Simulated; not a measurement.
# Scatterers in a linear Au chain, part 4 of 5

Wanted: T(E), conductance and thermopower of the chain with each of a few defects.

DFT RPBE, plane waves, PAW; relaxation of a chain's period (the session's first sound run).

So far, conductance of the junction (G₀): step 5 (transmission between the leads, 13 atoms, spin collinear …) 0.645. Also conductance of the lead as this run defines it (G₀): step 3 (the perfect wire) 1.19.

## Step 7: Relaxing the junction, 14 atoms, spin none, defect S placed at the side, top site

This step: DFT RPBE, plane waves, PAW; relaxation of a junction in a chain, ends held.

System of this step: linear Au chain, S placed at the side, top site. The cell holds 14 atoms: 13 Au and 1 S. Its edges and angles: a = 7.500 Å, b = 7.500 Å, c = 34.069 Å, α = 90.0°, β = 90.0°, γ = 90.0°. Regions: held atoms, 7 atoms (7 Au); free atoms, 7 atoms (6 Au and 1 S). Vacuum lies along a and b. The structure's axis is c.

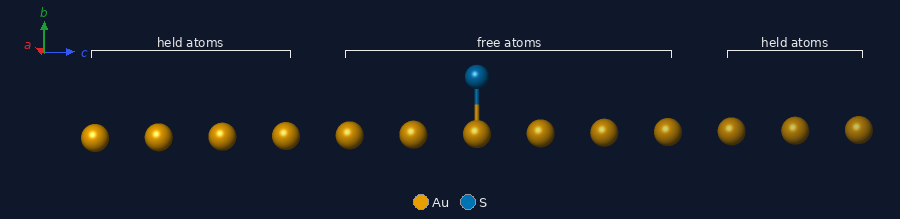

The cell of this step (gold orange, sulfur blue).

7 atoms at the defect are free to relax, while 7 stay where the perfect chain has them, so that the ends still repeat as a lead.

input.yaml

```yaml
crystal:
  lattice:
    - [7.5, 0.0, 0.0]
    - [0.0, 7.5, 0.0]
    - [0.0, 0.0, 34.0691156374]
  atoms:
    - { symbol: Au, position: [0.5, 0.5, 0.0] }
    - { symbol: Au, position: [0.5, 0.5, 0.076923077] }
    - { symbol: Au, position: [0.5, 0.5, 0.153846154] }
    - { symbol: Au, position: [0.5, 0.5, 0.230769231] }
    - { symbol: Au, position: [0.5, 0.5, 0.307692308] }
    - { symbol: Au, position: [0.5, 0.5, 0.384615385] }
    - { symbol: Au, position: [0.5, 0.5, 0.461538462] }
    - { symbol: Au, position: [0.5, 0.5, 0.538461538] }
    - { symbol: Au, position: [0.5, 0.5, 0.615384615] }
    - { symbol: Au, position: [0.5, 0.5, 0.692307692] }
    - { symbol: Au, position: [0.5, 0.5, 0.769230769] }
    - { symbol: Au, position: [0.5, 0.5, 0.846153846] }
    - { symbol: Au, position: [0.5, 0.5, 0.923076923] }
    - { symbol: S, position: [0.5, 0.811693333, 0.461538462] }
kpoints:
  mp_grid: { grid: [1, 1, 2] }
scf:
  occupations: { method: fermi_dirac, width: 0.05 }
hamiltonian:
  xc: rpbe
relax:
  constraints: [{ sites: [0, 1, 2, 3, 10, 11, 12] }]
  f_tol: 0.03
  max_steps: 40
```

The run is started by

```
dft run input.yaml --threads 4 --pin off --max-ram 8192MiB --backend cpu --events-out ev --progress --plain --runs-dir out
```

Numbers of over 12 decimals in the logs are rounded to 6 here.

What it wrote:

```text
[...]
Crystal: 14 atoms, lattice volume = 1916.388 Å³
Basis set: ecut = 420 eV, 37529 PW (Γ), exchange–correlation on 108×108×480 points (8 copies of the dense FFT grid, shifted against one another)
Bands: 152, of which v1, the nominal top of the filled ones, is band 127 counted from 1 (126 counted from 0)
Symmetry: 2 space group operations
k-points: 2
[...]
SCF iter   1: F=—  HF=-172015.770140 eV  |F-HF|=—  |Δ(HF+E_count)|=         —  Δρ=7.52e-3  dr2=7.00e0  ethr=1.77e-3  ⟨swp⟩=7.0  Hψ=1203  notcnv=0  defer=9
[...]
SCF iter  10: F=-172015.527794 eV  HF=-172015.527810 eV  |F-HF|=1.66e-5  |Δ(HF+E_count)|=   6.02e-6  Δρ=1.79e-5  dr2=1.89e-5  ethr=8.89e-9  ⟨swp⟩=3.0  Hψ=1117  notcnv=0
SCF 1 converged in 10 iterations: F = -172015.527794 eV  dr2 = 1.89e-5
[...]
relax step   1: F+E_penalty+E_count = -172015.52779364 eV  Δ(F+E_penalty+E_count) = +0.000e0 eV  max|allowed force component| = 2.103e0 eV/Å  Δτ_max = 0.0000 Å  (10 SCF iters, dr2 threshold 2.25e-5 eV, accepted)
[...]
SCF iter   7: F=-172015.831619 eV  HF=-172015.831661 eV  |F-HF|=4.26e-5  |Δ(HF+E_count)|=   4.29e-5  Δρ=3.45e-5  dr2=5.15e-5  ethr=3.95e-8  ⟨swp⟩=3.0  Hψ=1125  notcnv=0
SCF 2 converged in 7 iterations: F = -172015.831619 eV  dr2 = 5.15e-5
relax step   2: F+E_penalty+E_count = -172015.83161886 eV  Δ(F+E_penalty+E_count) = -3.038e-1 eV  max|allowed force component| = 3.744e-1 eV/Å  Δτ_max = 0.1944 Å  (7 SCF iters, dr2 threshold 1.00e-4 eV, accepted)
[...]
SCF iter   8: F=-172016.124115 eV  HF=-172016.124122 eV  |F-HF|=7.00e-6  |Δ(HF+E_count)|=   1.73e-6  Δρ=1.18e-5  dr2=8.14e-6  ethr=3.46e-9  ⟨swp⟩=4.0  Hψ=968  notcnv=0
SCF 3 converged in 8 iterations: F = -172016.124115 eV  dr2 = 8.14e-6
[...]
relax step   3: F+E_penalty+E_count = -172016.12411452 eV  Δ(F+E_penalty+E_count) = -2.925e-1 eV  max|allowed force component| = 1.277e0 eV/Å  Δτ_max = 0.1958 Å  (8 SCF iters, dr2 threshold 8.76e-6 eV, accepted)
[... from here on, the SCF cycles and remarks between the steps are left out ...]
relax step   4: F+E_penalty+E_count = -172016.48919216 eV  Δ(F+E_penalty+E_count) = -3.651e-1 eV  max|allowed force component| = 1.027e0 eV/Å  Δτ_max = 0.1953 Å  (7 SCF iters, dr2 threshold 1.00e-4 eV, accepted)
relax step   5: F+E_penalty+E_count = -172016.80263036 eV  Δ(F+E_penalty+E_count) = -3.134e-1 eV  max|allowed force component| = 3.086e-1 eV/Å  Δτ_max = 0.1950 Å  (7 SCF iters, dr2 threshold 1.00e-4 eV, accepted)
relax step   6: F+E_penalty+E_count = -172016.91800267 eV  Δ(F+E_penalty+E_count) = -1.154e-1 eV  max|allowed force component| = 2.001e-1 eV/Å  Δτ_max = 0.1950 Å  (8 SCF iters, dr2 threshold 8.61e-6 eV, accepted)
relax step   7: F+E_penalty+E_count = -172016.96946846 eV  Δ(F+E_penalty+E_count) = -5.147e-2 eV  max|allowed force component| = 7.066e-2 eV/Å  Δτ_max = 0.2000 Å  (9 SCF iters, dr2 threshold 3.62e-6 eV, accepted)
relax step   8: F+E_penalty+E_count = -172016.99513331 eV  Δ(F+E_penalty+E_count) = -2.566e-2 eV  max|allowed force component| = 4.927e-2 eV/Å  Δτ_max = 0.2000 Å  (12 SCF iters, accepted)
relax step   9: F+E_penalty+E_count = -172017.00553896 eV  Δ(F+E_penalty+E_count) = -1.041e-2 eV  max|allowed force component| = 6.130e-2 eV/Å  Δτ_max = 0.1950 Å  (11 SCF iters, accepted)
relax step  10: F+E_penalty+E_count = -172017.00935185 eV  Δ(F+E_penalty+E_count) = -3.813e-3 eV  max|allowed force component| = 4.632e-2 eV/Å  Δτ_max = 0.1635 Å  (9 SCF iters, dr2 threshold 1.83e-6 eV, accepted)
relax step  11: F+E_penalty+E_count = -172017.01041881 eV  Δ(F+E_penalty+E_count) = -1.067e-3 eV  max|allowed force component| = 1.578e-2 eV/Å  Δτ_max = 0.0667 Å  (8 SCF iters, dr2 threshold 1.22e-6 eV, accepted)
relax step  12: F+E_penalty+E_count = -172017.01041924 eV  Δ(F+E_penalty+E_count) = -4.279e-7 eV  max|allowed force component| = 1.589e-2 eV/Å  Δτ_max = 0.0000 Å  (4 SCF iters, accepted)
relax step  13: F+E_penalty+E_count = -172017.01102957 eV  Δ(F+E_penalty+E_count) = -6.103e-4 eV  max|allowed force component| = 1.573e-2 eV/Å  Δτ_max = 0.0662 Å  (10 SCF iters, accepted)
SCF iter   1: F=—  HF=-172017.013649 eV  |F-HF|=—  |Δ(HF+E_count)|=         —  Δρ=7.62e-4  dr2=7.56e-3  ethr=2.71e-5  ⟨swp⟩=4.0  Hψ=697  notcnv=0  defer=36
[...]
SCF iter  10: F=-172017.011250 eV  HF=-172017.011250 eV  |F-HF|=5.18e-8  |Δ(HF+E_count)|=   3.47e-8  Δρ=9.87e-7  dr2=5.65e-8  ethr=3.95e-11  ⟨swp⟩=3.0  Hψ=938  notcnv=0
SCF 14 converged in 10 iterations: F = -172017.011250 eV  dr2 = 5.65e-8
relax step  14: F+E_penalty+E_count = -172017.01125003 eV  Δ(F+E_penalty+E_count) = -2.205e-4 eV  max|allowed force component| = 1.322e-2 eV/Å  Δτ_max = 0.0478 Å  (10 SCF iters, accepted)
SCF converged after 10 iterations
Free energy (F): -172017.011250 eV
[...]
Internal energy: -172016.862592 eV  (E = F + TS)
E sigma→0 (E₀):  -172016.936921 eV
Entropy (-TS):   -0.148658 eV (-10.618 meV/atom)
Fermi energy:    -3.123822 eV
[...]
--- Forces (eV/Å), atoms counted from 1 ---
  atom   1  Au     0.00000000    -0.01295593     0.09612676
  atom   2  Au     0.00000000    -0.02292652    -0.11794740
  atom   3  Au     0.00000000    -0.02390323     0.16740649
  atom   4  Au     0.00000000     0.05652456     0.65290665
  atom   5  Au     0.00000000    -0.00040655    -0.00960763
  atom   6  Au     0.00000000    -0.00253092    -0.00217724
  atom   7  Au     0.00000000    -0.00669942    -0.00046685
  atom   8  Au     0.00000000     0.00903672    -0.00915359
  atom   9  Au     0.00000000    -0.01221002    -0.00009115
  atom  10  Au     0.00000000     0.01095487     0.01322489
  atom  11  Au     0.00000000    -0.09936356    -0.75653686
  atom  12  Au     0.00000000     0.07523632     0.03915135
  atom  13  Au     0.00000000     0.02468487    -0.07279717
  atom  14  S      0.00000000     0.00471212    -0.00000448
  max |Σ_I F_I| component: 1.53e-4 eV/Å
--- Relaxed structure (14 steps of the walk, 14 accepted, 0 SCFs on fresh bases) ---
  F+E_penalty+E_count = -172017.01125003 eV   max|allowed force component| = 1.322e-2 eV/Å
  atoms:
    - { symbol: Au, position: [0.5, 0.5, 7.142856246953956e-11] }
    - { symbol: Au, position: [0.5, 0.5, 0.076923] }
    - { symbol: Au, position: [0.5, 0.5, 0.153846] }
    - { symbol: Au, position: [0.5, 0.5, 0.230769] }
    - { symbol: Au, position: [0.5, 0.429206, 0.312737] }
    - { symbol: Au, position: [0.5, 0.496078, 0.391219] }
    - { symbol: Au, position: [0.5, 0.295245, 0.462489] }
    - { symbol: Au, position: [0.5, 0.510351, 0.531729] }
    - { symbol: Au, position: [0.5, 0.448998, 0.610510] }
    - { symbol: Au, position: [0.5, 0.550147, 0.688632] }
    - { symbol: Au, position: [0.5, 0.5, 0.769231] }
    - { symbol: Au, position: [0.5, 0.5, 0.846154] }
    - { symbol: Au, position: [0.5, 0.5, 0.923077] }
    - { symbol: S, position: [0.5, 0.596253, 0.460885] }
```

Run time: 3.1 min. Hardware: 4 threads of Intel Xeon Platinum 8259CL at 2.50GHz (Skylake/Cascade Lake), shared host; peak memory 2.8 GiB.

This run has no spin polarisation although its electron count is odd.

The steps of the relaxation:

| step | energy less that of the first step (eV) | largest force component (eV/Å) |
| --- | --- | --- |
| 1 | 0.0000 | 2.1035 |
| 2 | -0.3038 | 0.3744 |
| 3 | -0.5963 | 1.2775 |
| 4 | -0.9614 | 1.0267 |
| 5 | -1.2748 | 0.3086 |
| 6 | -1.3902 | 0.2001 |
| 7 | -1.4417 | 0.0707 |
| 8 | -1.4673 | 0.0493 |
| 9 | -1.4777 | 0.0613 |
| 10 | -1.4816 | 0.0463 |
| 11 | -1.4826 | 0.0158 |
| 12 | -1.4826 | 0.0159 |
| 13 | -1.4832 | 0.0157 |
| 14 | -1.4835 | 0.0132 |

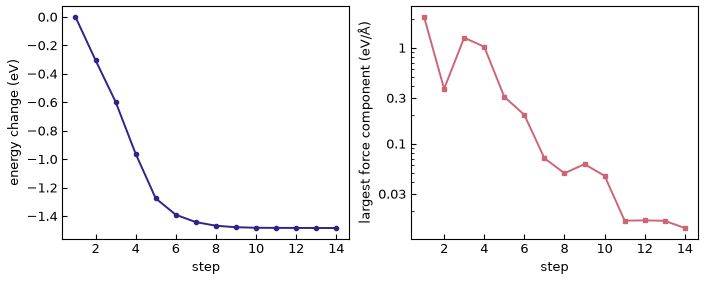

Energy and largest force along the relaxation.

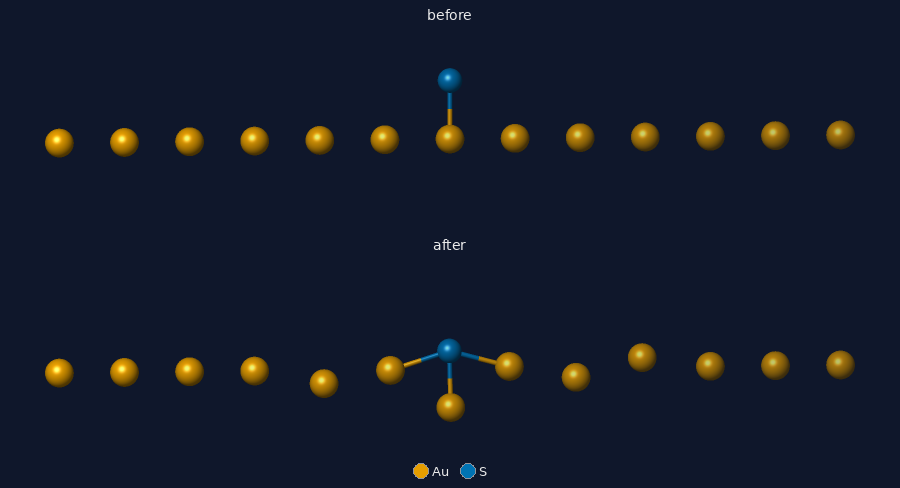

The structure before and after the relaxation, drawn at the same scale.

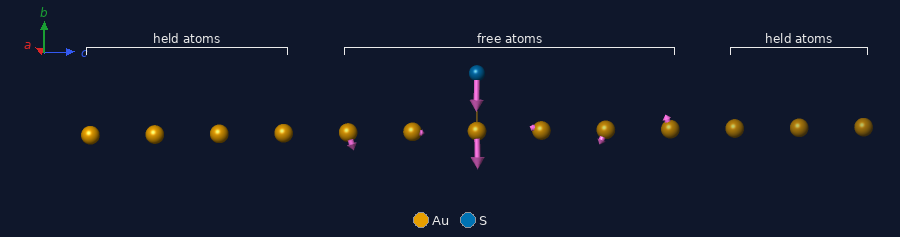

Displacements in the relaxation, scaled; the longest in the cell stands for 1.62 Å.

The atoms that moved most (Å):

| atom | dx | dy | dz | length |
| --- | --- | --- | --- | --- |
| S14 | 0.000 | -1.616 | -0.022 | 1.616 |
| Au7 | 0.000 | -1.536 | 0.032 | 1.536 |
| Au5 | 0.000 | -0.531 | 0.172 | 0.558 |
| Au9 | 0.000 | -0.383 | -0.166 | 0.417 |
| Au10 | 0.000 | 0.376 | -0.125 | 0.396 |
| Au8 | 0.000 | 0.078 | -0.229 | 0.242 |
| Au6 | 0.000 | -0.029 | 0.225 | 0.227 |

This step gave:

- energy at zero smearing: -172016.9369 eV

The largest force component on a free atom ends at 0.013 eV/Å, under the limit of 0.03. S ends nearest to Au at 2.26 Å, Au at 2.49 Å and Au at 2.50 Å. 2 atoms of the wire itself, hydrogen apart, moved by over 0.45 Å, up to 1.54 Å.

## Step 8: The open system, 14 atoms, spin none, defect S placed at the side, top site

This step: DFT RPBE, plane waves, PAW; transmission of a junction in a chain.

The transmission is computed for this geometry, without spin, unlike the transmission run before.

input.yaml

```yaml
crystal:
  lattice:
    - [7.5, 0.0, 0.0]
    - [0.0, 7.5, 0.0]
    - [0.0, 0.0, 34.0691156374]
  atoms:
    - { symbol: Au, position: [0.5, 0.5, 1.0e-10] }
    - { symbol: Au, position: [0.5, 0.5, 0.0769230771] }
    - { symbol: Au, position: [0.5, 0.5, 0.1538461541] }
    - { symbol: Au, position: [0.5, 0.5, 0.2307692311] }
    - { symbol: Au, position: [0.5, 0.4292062334, 0.3127369991] }
    - { symbol: Au, position: [0.5, 0.4960780818, 0.391218769] }
    - { symbol: Au, position: [0.5, 0.2952446977, 0.4624892536] }
    - { symbol: Au, position: [0.5, 0.5103509851, 0.5317287832] }
    - { symbol: Au, position: [0.5, 0.4489976207, 0.6105096257] }
    - { symbol: Au, position: [0.5, 0.5501472894, 0.6886321503] }
    - { symbol: Au, position: [0.5, 0.5, 0.7692307691] }
    - { symbol: Au, position: [0.5, 0.5, 0.8461538461] }
    - { symbol: Au, position: [0.5, 0.5, 0.9230769231] }
    - { symbol: S, position: [0.5, 0.5962525055, 0.4608853377] }
kpoints:
  mp_grid: { grid: [1, 1, 4] }
scf:
  occupations: { method: fermi_dirac, width: 0.05 }
hamiltonian:
  xc: rpbe
output:
  transmission:
    e_range: [-2, 2]
    de: 0.035
    kmesh: [1, 1]
    reduced_basis: true
    leads: [[12, 0]]
  dos: { projected: true, e_range: [-4, 3] }
  write_potential: true
  write_density: true
  volumetric_format: npy
```

What it wrote:

```text
[...]
Crystal: 14 atoms, lattice volume = 1916.388 Å³
Basis set: ecut = 420 eV, 37529 PW (Γ)
Bands: 152, of which v1, the nominal top of the filled ones, is band 127 counted from 1 (126 counted from 0)
Symmetry: 2 space group operations
[...]
k-points: 3 of 4 (time reversal used)
[...]
SCF iter   1: F=—  HF=-172017.153904 eV  |F-HF|=—  |Δ(HF+E_count)|=         —  Δρ=5.48e-3  dr2=4.01e0  ethr=1.77e-3  ⟨swp⟩=7.0  Hψ=1898  notcnv=0  defer=28
[...]
SCF iter  15: F=-172017.011443 eV  HF=-172017.011443 eV  |F-HF|=9.10e-8  |Δ(HF+E_count)|=   5.03e-8  Δρ=1.32e-6  dr2=9.08e-8  ethr=3.95e-11  ⟨swp⟩=13.7  Hψ=1908  notcnv=0
SCF 1 converged in 15 iterations: F = -172017.011443 eV  dr2 = 9.08e-8
[...]
transmission: 43 of 258 steps passed
transmission: 86 of 258 steps passed
[...]
transmission: 258 of 258 steps passed
[...]
SCF converged after 15 iterations
Free energy (F): -172017.011443 eV
[...]
Internal energy: -172016.861557 eV  (E = F + TS)
E sigma→0 (E₀):  -172016.936500 eV
Entropy (-TS):   -0.149887 eV (-10.706 meV/atom)
Fermi energy:    -3.125544 eV
[...]
--- Band table (eV) ---
  k-point 0: bands = [... 123 lower, -3.2554, -3.2552, -3.2360, -3.1616, -2.8452, -2.0719, -1.9096, -1.4006, ... 21 higher]
  k-point 1: bands = [... 123 lower, -3.2793, -3.2557, -3.2190, -3.1879, -2.8077, -2.1605, -1.8820, -1.2945, ... 21 higher]
  k-point 2: bands = [... 123 lower, -3.2961, -3.2551, -3.2130, -3.2104, -2.7689, -2.2324, -1.8696, -1.1624, ... 21 higher]
--- Transmission ---
  basis      : 497 plane waves across, 43 finite elements along
  points     : 1, standing for a mesh of 1 x 1
  unconverged: the k-mesh may be too coarse, since an axis without vacuum has one point: set a kmesh with more there, and mesh_tolerance
[...]
filled         : 9.3 meV over the level at which it is neutral
    channels       : 1.000000e0 a spin
[...]
junction   : crystal 0 to crystal 0, 0.61 to 32.06 Å
    transmission   : 7.758081e-2 a spin
    error estimate : 3.958264e-5 a spin from the reduction of the transverse basis, at the most 3.481381e-3 at -0.775000 eV
    conductance    : 1.3073e13 S/m² at 300 K (1.0637e13 on every other energy)
[...]
resistance     : 7.1325e-2 Ω µm² beyond half of each lead's own
```

Elapsed: 1.9 min, on 4 threads; peak memory 3.3 GiB; 6.8 min of CPU time.

This step gave:

```
energy at zero smearing                                      : -172016.9365 eV
transmission at the energy nearest the Fermi level, one spin : 0.07758
step of the lead's Hamiltonian                               : 36.5 meV
conductance of the junction                                  : 0.09491 G₀
```

Transmission, one spin against energy, zero at the Fermi level:

| energy (eV) | transmission, one spin |
| --- | --- |
| -2.000 | 0.183 |
| -1.825 | 1.33 |
| -1.790 | 0.879 |
| -1.615 | 0.614 |
| -1.405 | 1.04 |
| -1.300 | 1.18 |
| -1.195 | 0.698 |
| -0.985 | 2.05 |
| -0.950 | 2.27 |
| -0.810 | 1.26 |
| -0.600 | 0.895 |
| -0.390 | 0.537 |
| -0.215 | 0.270 |
| -0.110 | 0.697 |
| -0.005 | 0.0776 |
| 0.205 | 0.0579 |
| 0.415 | 0.0537 |
| 0.590 | 0.0597 |
| 0.800 | 0.0777 |
| 1.010 | 0.123 |
| 1.185 | 0.445 |
| 1.395 | 0.0475 |
| 1.605 | 0.117 |
| 1.815 | 0.181 |

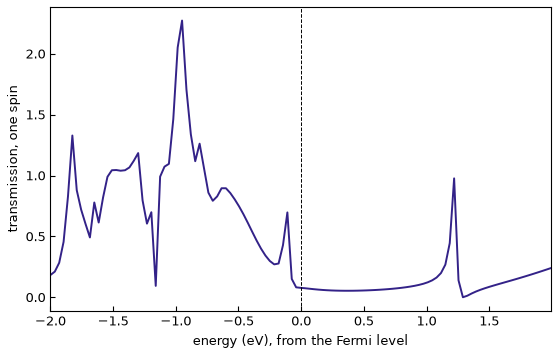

Transmission, one spin, plotted against energy.

The open channels of the lead, one spin by energy, zero at the Fermi level:

| energy (eV) | open channels of the lead, one spin |
| --- | --- |
| -2.000 | 3 |
| -1.510 | 3 |
| -0.985 | 5 |
| -0.495 | 4 |
| -0.005 | 1 |
| 0.485 | 1 |
| 1.010 | 1 |
| 1.500 | 1 |

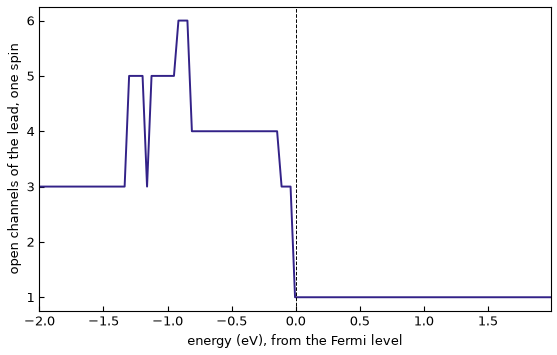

Open channels of the lead, one spin against energy.

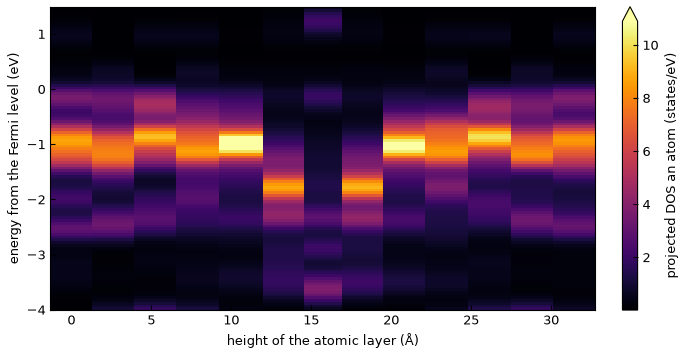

Projected DOS an atom over height of the atomic layer and energy from the Fermi level. Layers: Au Au Au Au Au Au AuS Au Au Au Au Au Au (hydrogen named only where alone); broadened by a Gaussian of 0.15 eV, since few k-points sample the long cell.

The conductance is 0.0949 G₀, with 1 channel a spin open in the lead; the transmission at the nearest energy alone would give 0.0776 G₀, so T(E) varies within the thermal window. The lead's Hamiltonian steps by 36.5 meV, which the program calls too much for a lead. The largest term of the program's error estimate is 97 %.

(Part 4 of 5 ends here.)

[Logs are printed without paths, hosts, clocks, repeated set-up lines and the standing remarks that a program may print on its own settings, such as how far it seeks lower states.]

[Hosts, paths, dates, database ids (printed as entryN), source tags and the programs' standing remarks are cut or masked in the printed files.]
